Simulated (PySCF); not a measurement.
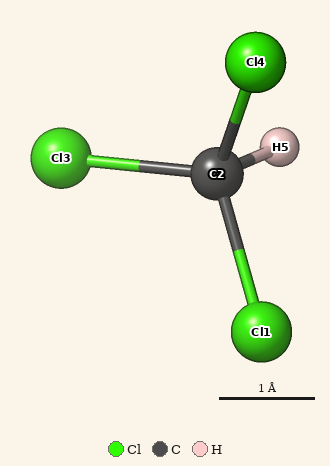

**Figure 1.** The starting structure (ball-and-stick view, seen at a tilt; atoms are numbered from 1 in the order of the input). Bond lengths as drawn: C–Cl 1.77 Å and C–H 1.12 Å.

Geometry relaxation of CHCl3 (charge +1)

- system: CHCl3, charge +1, multiplicity 2, SMILES ClC(Cl)[Cl+]
- method: PBE0-D3(BJ)/def2-SVP geometry optimisation, gas phase (PySCF 2.14.0)

**Input**
```
{"job": {"xc": "PBE0", "basis": "def2-SVP", "d3": "d3bj", "grid": 1, "kind": "geom"}, "charge": 1, "multiplicity": 2}
Cl    -1.353014    -0.294918    -1.093500
C      0.016661     0.034909    -0.022064
Cl    -0.408206     0.121966     1.694734
Cl     1.456190    -0.936740    -0.365432
H      0.321742     1.077839    -0.280057
```

The first line tells a small driver script what to run in PySCF; the rest is the geometry in Å.

Command:
```bash
OMP_NUM_THREADS=1 python <driver script> task.json out
```

**The program's output**
```
step   0  E = -1417.92034252  max force = 0.038950
step   1  E = -1417.92416598  max force = 0.010913
step   2  E = -1417.92454703  max force = 0.002163
step   3  E = -1417.92468258  max force = 0.000597
step   4  E = -1417.92468375  max force = 0.000225
optimisation converged
```

**Trajectory as extended XYZ (Å, eV, eV/Å), 5 frames, from step=0 to step=4**
```
5
Properties=species:S:1:pos:R:3:forces:R:3 step=0 energy=-38583.57779
Cl   -1.3530   -0.2949   -1.0935    0.6927   0.4433   0.4083
C     0.0167    0.0349   -0.0221   -0.5756  -2.0029   0.4918
Cl   -0.4082    0.1220    1.6947    0.2745   0.2538  -0.8439
Cl    1.4562   -0.9367   -0.3654   -0.5599   0.7357   0.0865
H     0.3217    1.0778   -0.2801    0.1682   0.5700  -0.1427
5
Properties=species:S:1:pos:R:3:forces:R:3 step=1 energy=-38583.68183
Cl    1.0601   -0.9404   -1.0297   -0.0964  -0.1383   0.1007
C    -0.0097   -0.0636    0.0020    0.1180   0.5611  -0.1103
Cl   -1.6749    0.0172   -0.4549    0.0493  -0.1810   0.0639
Cl    0.3546   -0.0233    1.6914   -0.0592  -0.1817  -0.0666
H     0.3039    1.0133   -0.2748   -0.0117  -0.0601   0.0123
5
Properties=species:S:1:pos:R:3:forces:R:3 step=2 energy=-38583.69220
Cl    1.0425   -0.9614   -1.0121    0.1112   0.0123  -0.1032
C     0.0011   -0.0238   -0.0080   -0.0529  -0.0942   0.0420
Cl   -1.6691   -0.0111   -0.4444   -0.0916   0.0897  -0.0582
Cl    0.3443   -0.0514    1.6834    0.0555   0.0849   0.1005
H     0.3152    1.0510   -0.2850   -0.0223  -0.0928   0.0190
5
Properties=species:S:1:pos:R:3:forces:R:3 step=3 energy=-38583.69589
Cl    1.0493   -0.9558   -1.0182    0.0052  -0.0022  -0.0044
C    -0.0025   -0.0346   -0.0049   -0.0096   0.0266   0.0056
Cl   -1.6730   -0.0018   -0.4488    0.0086   0.0032  -0.0002
Cl    0.3486   -0.0424    1.6877    0.0009   0.0030  -0.0053
H     0.3116    1.0378   -0.2819   -0.0051  -0.0307   0.0042
5
Properties=species:S:1:pos:R:3:forces:R:3 step=4 energy=-38583.69592
Cl    1.0495   -0.9551   -1.0184    0.0037  -0.0058  -0.0030
C    -0.0029   -0.0347   -0.0046   -0.0079   0.0116   0.0057
Cl   -1.6729   -0.0014   -0.4488    0.0028   0.0003  -0.0002
Cl    0.3486   -0.0419    1.6876    0.0002   0.0002  -0.0017
H     0.3115    1.0363   -0.2819    0.0011  -0.0062  -0.0008
```

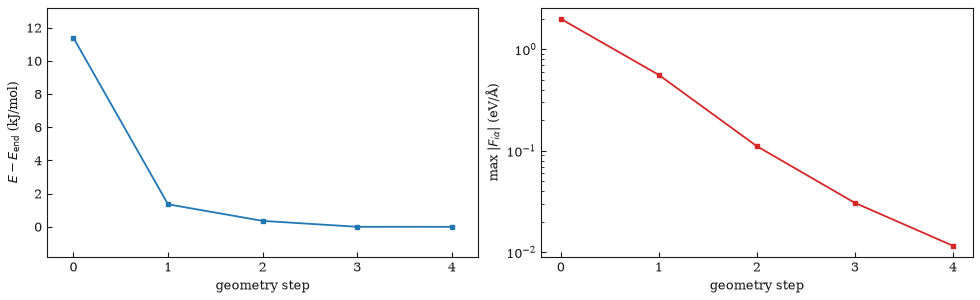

**Figure 2.** Progress of the relaxation, step by step (steps are counted from 0).

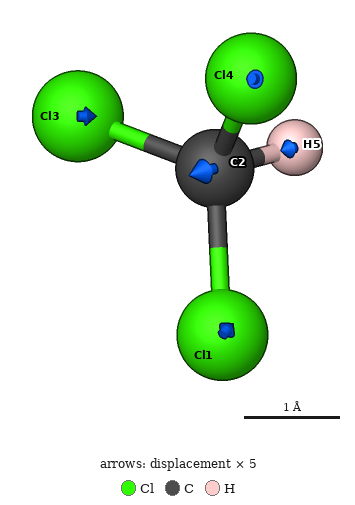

**Figure 3.** The starting structure with the displacements as blue arrows, magnified 5 times (ball-and-stick view, seen at a tilt). The two geometries are laid on each other by the best rigid fit. After 4 geometry steps the energy has fallen by 11.4 kJ/mol. Largest force component: 2 eV/Å at the start, 0.012 eV/Å at the end. C2 moves most after the best rigid fit: 0.074 Å. Largest moves by element: C 0.074 Å, Cl 0.043 Å, H 0.041 Å. Distances before and after: C2–Cl3 1.771 → 1.728 Å, C2–H5 1.117 → 1.150 Å. Among the angles that change: Cl1–C2–H5 104.2° → 100.8°, Cl1–C2–Cl3 114.2° → 116.6°. (Atoms are counted from 1 in the order of the input.)

**Summary**

- outcome: converged
- total energy: −1417.924684 hartree
- ⟨S²⟩: 0.754
- point group: C3v
- hardware: 1 CPU thread, shared host
- wall time: 18 s
- peak memory: 0.35 GiB

Hardware: one thread of Intel Xeon Platinum 8259CL. The machine was shared with other jobs.
